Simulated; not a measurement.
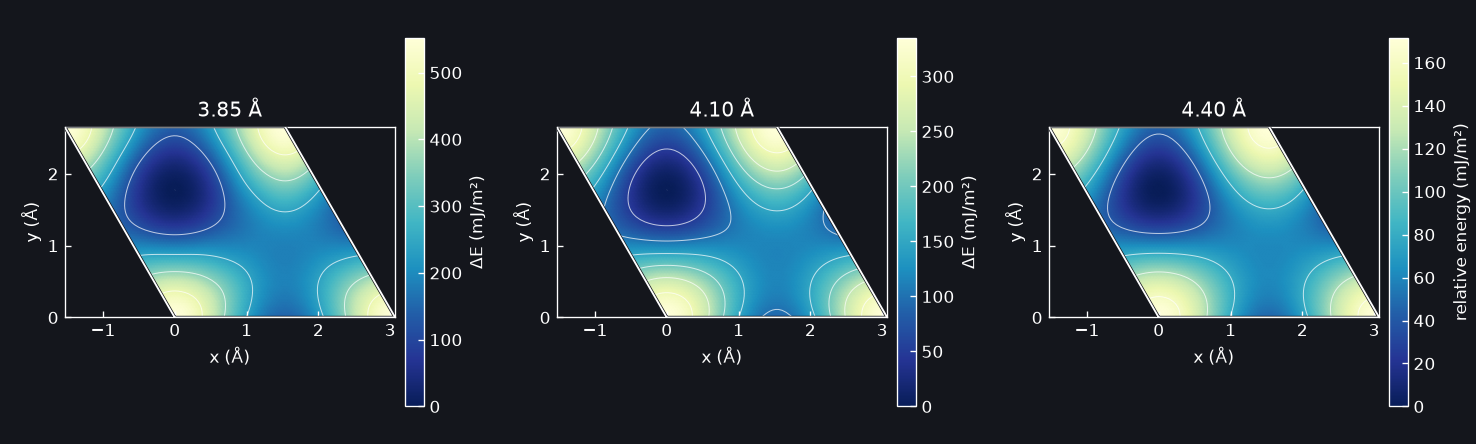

Three maps of one series, each from its own lowest grid point and on its own colour scale; the layer distance changes from map to map. A bilayer of two Ta₂N sheets of the M2X type (6 atoms in the cell). The upper layer of a bilayer is slid over the lower one; relaxed at each slide: nothing; the origin of the map has Ta5 above Ta1. Places are given modulo a cell vector. The map is drawn in real space over the plane of the slide. Grid: 6 × 6 points. Energies: mJ/m², counted from the lowest grid point. At a held distance the lowest stacking need not be the one that binds best once the distance relaxes. These are results of DFT PBE+D3(BJ), scalar-relativistic, plane waves, PAW, not measurements. Settings: cutoff 420 eV, k-mesh 12×12×1, gaussian smearing 0.1 eV, no spin polarisation.

The picture shows a smooth colour map with a few white contour lines, the outline of one cell of the plane. Between grid points the surface is interpolated.

The span runs from the lowest to the highest grid point.

| layer distance | lowest grid point | span (mJ/m²) |
| --- | --- | --- |
| 3.85 Å | Ta above Ta of a deeper plane, the N behind them above N | 552 |
| 4.10 Å | Ta above Ta of a deeper plane, the N behind them above N | 335 |
| 4.40 Å | Ta above Ta of a deeper plane, the N behind them above N | 172 |

One more map of the series was computed, for the layer distance 4.20 Å. What do you expect for it?

A straight line of ln(span) against the layer distance through the 3 maps has the slope −2.1 per Å (a decay length of 0.47 Å) and gives 265 mJ/m² at 4.20 Å. The computed span is 270 mJ/m², above the fit by 2 %. The lowest grid point is Ta above Ta of a deeper plane, the N behind them above N, as for 3.85 Å, 4.10 Å and 4.40 Å.

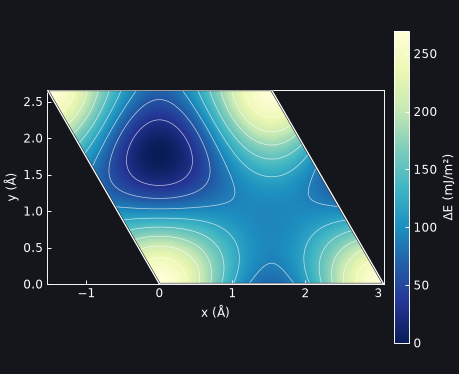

The map for 4.20 Å.

PAW datasets: the set soft_1.

Run times: 4 timed runs behind this (inputs of 6 atoms) needed 3.5 to 5.7 min of wall time each, on one thread of various Arm Neoverse and Intel Xeon processors. Launch command: `dft run input.yaml --threads 1 --pin off --max-ram 3072MiB --backend cpu --events-out ev --progress --plain --runs-dir out`. The hosts were shared, and the program was a development build.
